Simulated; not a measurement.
# Energy of Pt2HS4 along a shift of atoms along one path

System: Pt2HS4 (slab, 14 atoms in the cell).
Method: DFT PBE+D3(BJ), scalar-relativistic, plane waves, PAW, PAW set soft_1, no spin polarisation.

The 7 runs differ only in the geometry, by a shift of atoms along one path in a fixed cell. The shift s is measured from run 4: H13 moves along the Cartesian direction (0.00, 0.00, 1.00), and H14 with it in fixed proportion.

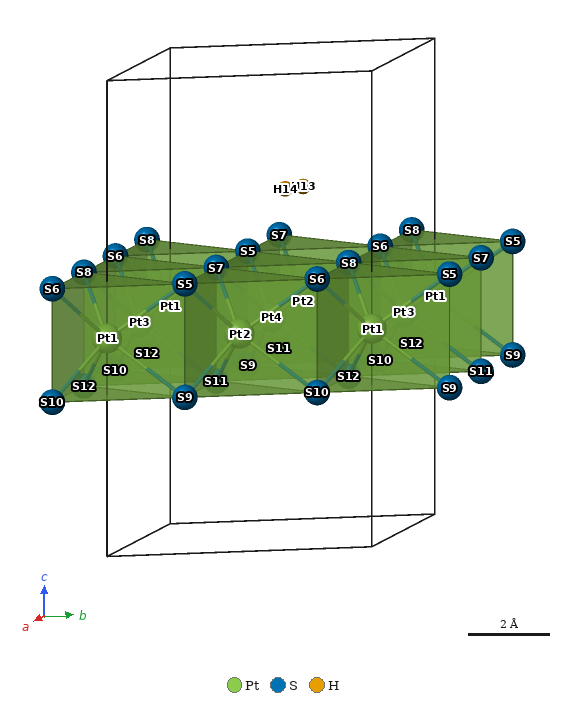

Figure 1. The structure of run 4 (polyhedral view of the cell of the calculation, with the vacuum cut short, seen slightly off an axis; polyhedra are completed across the faces of the cell; atoms are numbered from 1 in the order of the input). An atom can appear more than once, as a periodic image.

### Input of run 4
```yaml
crystal:
  lattice:
    - [6.8569277558, 0.0, 0.0]
    - [-3.4284638779, 5.9382736284, 0.0]
    - [0.0, 0.0, 20.8345022645]
  atoms:
    - { symbol: Pt, position: [0.0, 0.0, 0.2600134653] }
    - { symbol: Pt, position: [0.0, 0.5, 0.2600134653] }
    - { symbol: Pt, position: [0.5, 0.0, 0.2600134653] }
    - { symbol: Pt, position: [0.5, 0.5, 0.2600134653] }
    - { symbol: S, position: [0.1666666667, 0.3333333333, 0.3280377029] }
    - { symbol: S, position: [0.1666666667, 0.8333333333, 0.3280377029] }
    - { symbol: S, position: [0.6666666667, 0.3333333333, 0.3280377029] }
    - { symbol: S, position: [0.6666666667, 0.8333333333, 0.3280377029] }
    - { symbol: S, position: [0.1666666667, 0.3333333333, 0.1919892277] }
    - { symbol: S, position: [0.1666666667, 0.8333333333, 0.1919892277] }
    - { symbol: S, position: [0.6666666667, 0.3333333333, 0.1919892277] }
    - { symbol: S, position: [0.6666666667, 0.8333333333, 0.1919892277] }
    - { symbol: H, position: [0.8059684778, 0.6940315222, 0.4264321821] }
    - { symbol: H, position: [0.8606981889, 0.6393018111, 0.4264321821] }
basis:
  ecutwfc: 420
kpoints:
  mp_grid: { grid: [6, 6, 1] }
hamiltonian:
  xc: pbe
  pseudopotentials: { kind: paw, paw: { folder: soft_1 } }
  dispersion: d3bj
scf:
  occupations: { method: gaussian, width: 0.1 }
output:
  forces: true
  eigenvalues: true
efield:
  axis: 3
  dipole_correction: true
  ramp_width: 0.04
```

Command:
```bash
dft run input.yaml --threads 2 --pin off --max-ram 6144MiB --backend cpu --events-out ev --progress --plain --runs-dir out
```

Run 3 differs from it as follows:
```diff
-    - { symbol: H, position: [0.8059684778, 0.6940315222, 0.4264321821] }
-    - { symbol: H, position: [0.8606981889, 0.6393018111, 0.4264321821] }
+    - { symbol: H, position: [0.8059684778, 0.6940315222, 0.4110730439] }
+    - { symbol: H, position: [0.8606981889, 0.6393018111, 0.4110730439] }
```

### Results, with one run withheld

| run | shift s of H13 (Å) | free energy per atom, from the lowest run given (meV) | force along the path (eV/Å) |
| --- | --- | --- | --- |
| 1 | −0.9600 | 58.06 | 1.088 |
| 2 | −0.6400 | 36.60 | 0.804 |
| 3 | −0.3200 | ? | ? |
| 4 | 0.0000 | 9.96 | 0.372 |
| 5 | 0.5500 | 1.33 | 0.097 |
| 6 | 0.9500 | 0.00 | 0.009 |
| 7 | 1.5500 | 0.62 | −0.026 |

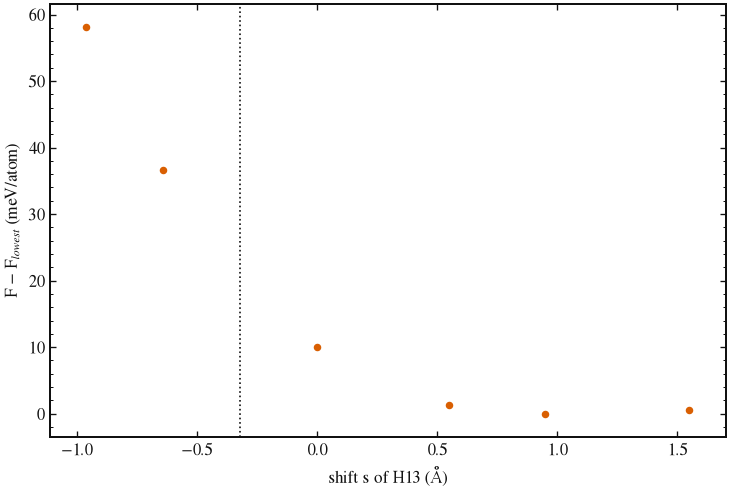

Figure 2. Free energy per atom of the runs given; the dotted line marks run 3.

What should run 3 give?

A cubic polynomial in the coordinate, fitted to the 6 runs given, misses them by at most 0.27 meV per atom. With x = s − 0.2417, it reads F = 5.0646 − 16.714 x + 16.811 x² − 5.051 x³ (meV per atom). At run 3 it gives 20.65 meV per atom, and the run itself gives 20.85. The slope of the fit gives a force −dF/ds of 0.565 eV/Å along the path (summed over the atoms that move), and the printed forces give 0.581 eV/Å. The fit has its minimum at s = 0.9936 Å.

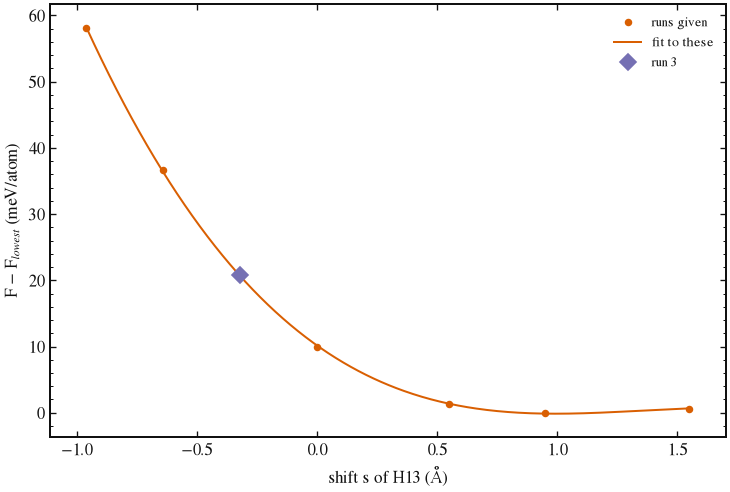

Figure 3. The fit and the withheld run.

### Output, shortened to warnings, some set-up lines, iterations and results (run 3)
```
Basis set: ecut = 420 eV, 16605 PW (Γ), exchange–correlation on 96×96×288 points (8 copies of the dense FFT grid, shifted against one another)
Symmetry: 2 space group operations
k-points: 13 of 36 (time reversal used)
[...]
SCF iter   1: F=—  HF=-57352.370073 eV  |F-HF|=—  |Δ(HF+E_count)|=         —  Δρ=5.09e-2  dr2=2.81e1  ethr=3.10e-3  p=-0.000 e·Å  D=-1.71e-6 V/Å  ΔV_dip=0.00 eV  …
SCF iter   2: F=—  HF=-57348.004129 eV  |F-HF|=—  |Δ(HF+E_count)|=    4.37e0  Δρ=1.54e-2  dr2=2.58e0  ethr=3.10e-3  p=0.120 e·Å  D=2.56e-2 V/Å  ΔV_dip=-0.53 eV  …
SCF iter   3: F=—  HF=-57347.612860 eV  |F-HF|=—  |Δ(HF+E_count)|=   3.91e-1  Δρ=9.21e-3  dr2=9.68e-1  ethr=2.12e-3  p=0.064 e·Å  D=1.38e-2 V/Å  ΔV_dip=-0.29 eV  …
SCF iter   4: F=—  HF=-57347.280589 eV  |F-HF|=—  |Δ(HF+E_count)|=   3.32e-1  Δρ=1.30e-3  dr2=3.08e-2  ethr=7.94e-4  p=0.058 e·Å  D=1.24e-2 V/Å  ΔV_dip=-0.26 eV  …
SCF iter   5: F=—  HF=-57347.276189 eV  |F-HF|=—  |Δ(HF+E_count)|=   4.40e-3  Δρ=3.17e-4  dr2=8.55e-4  ethr=2.52e-5  p=0.056 e·Å  D=1.20e-2 V/Å  ΔV_dip=-0.25 eV  …
SCF iter   6: F=—  HF=-57347.276554 eV  |F-HF|=—  |Δ(HF+E_count)|=   3.65e-4  Δρ=6.90e-5  dr2=7.37e-5  ethr=7.01e-7  p=0.054 e·Å  D=1.16e-2 V/Å  ΔV_dip=-0.24 eV  …
SCF iter   7: F=—  HF=-57347.276402 eV  |F-HF|=—  |Δ(HF+E_count)|=   1.52e-4  Δρ=2.16e-5  dr2=4.58e-6  ethr=6.04e-8  p=0.055 e·Å  D=1.17e-2 V/Å  ΔV_dip=-0.24 eV  …
SCF iter   8: F=—  HF=-57347.276412 eV  |F-HF|=—  |Δ(HF+E_count)|=   9.93e-6  Δρ=9.07e-6  dr2=1.56e-6  ethr=3.75e-9  p=0.055 e·Å  D=1.17e-2 V/Å  ΔV_dip=-0.24 eV  …
SCF iter   9: F=—  HF=-57347.276412 eV  |F-HF|=—  |Δ(HF+E_count)|=   3.16e-7  Δρ=2.75e-6  dr2=1.30e-7  ethr=1.28e-9  p=0.055 e·Å  D=1.17e-2 V/Å  ΔV_dip=-0.24 eV  …
SCF iter  10: F=-57347.276412 eV  HF=-57347.276412 eV  |F-HF|=9.96e-8  |Δ(HF+E_count)|=   1.48e-7  Δρ=9.85e-7  dr2=1.41e-8  ethr=8.20e-11  p=0.055 e·Å  D=1.17e-2 V/Å  …
SCF 1 converged in 10 iterations: F = -57347.276412 eV  dr2 = 1.41e-8
SCF converged after 10 iterations
Free energy (F): -57347.276412 eV
Harris-Foulkes:  -57347.276412 eV  (|F-HF|=9.96e-8)
Internal energy: -57347.243416 eV  (E = F + TS)
E sigma→0 (E₀):  -57347.259914 eV
Entropy (-TS):   -0.032997 eV (-2.357 meV/atom)
Fermi energy:    -0.774361 eV
Dipole field:    D = 0.011729 V/Å  (p = 0.054987 e·Å, saw-weighted, corrected)
Work function:   Φ+ = 4.9394 eV   Φ− = 5.1838 eV
Levels:          The Fermi level and band energies are counted from a zero that moves with the ramp; work functions are not
--- Per-component energies (eV) ---
  E_band       = -2688.623329
  E_kinetic    = 3246.798988
  E_local      = -87027.044908  (includes V_loc(G=0)·N_el)
  E_nonlocal   = 1094.499526
  E_hartree    = 41551.682838
  E_xc         = -1649.459075
  E_vxc        = -1758.407164  (∫ρ·V_xc dr)
  E_paw        = -42804.631231  (= ΣΔE_a)
  E_vpaw       = -1349.012458  (= ΣTr[D̂ρ^β])
  E_aug_tail   = 0.001897  (compensation charges beyond the density's cutoff)
  E_efield     = 0.000322  (sawtooth field / dipole correction)
  E_vefield    = 1.164550  (∫n·V_field dr)
  E_ewald      = 28244.452673
  E_disp       = -3.544446  (pairwise vdW)
  E_smearing   = -0.032997  (= −TS)
  E_closure    = -0.000000  (closes the sum)
  Σ components = -57347.276412   (vs F -57347.276412, Δ=0.00e0)
--- Forces (eV/Å), atoms counted from 1 ---
  atom   1  Pt    -0.00081428     0.07733435     0.15570103
  atom   2  Pt     0.06506325    -0.03756428     0.14334952
  atom   3  Pt    -0.00351937     0.00203191     0.27278723
  atom   4  Pt    -0.06738065    -0.03796198     0.15570103
  atom   5  S     -0.00280758     0.00162096    -0.02587087
  atom   6  S      0.52163568     0.29943298    -0.33410060
  atom   7  S      0.00150127    -0.60146624    -0.33410060
  atom   8  S     -0.52012150     0.30029229    -0.33824694
  atom   9  S      0.00077425    -0.00044701     0.03848675
  atom  10  S     -0.00210982    -0.00379198    -0.10034721
  atom  11  S      0.00222904     0.00372315    -0.10034721
  atom  12  S      0.00857503    -0.00495079    -0.11396234
  atom  13  H     -4.21084624     2.43113321     0.28708262
  atom  14  H      4.20782097    -2.42938657     0.29392214
  max |Σ_I F_I| component: 5.45e-5 eV/Å
```

Notes: Spin–orbit coupling is left out, which matters for Pt.

Timing: 7 timed runs behind this (PBE+D3(BJ) single point; inputs of 14 atoms) took 16 to 17 s of wall time each (median 16 s), on 2 threads of Intel Xeon 6975P-C (Granite Rapids). The hosts were shared, and the program was a development build.
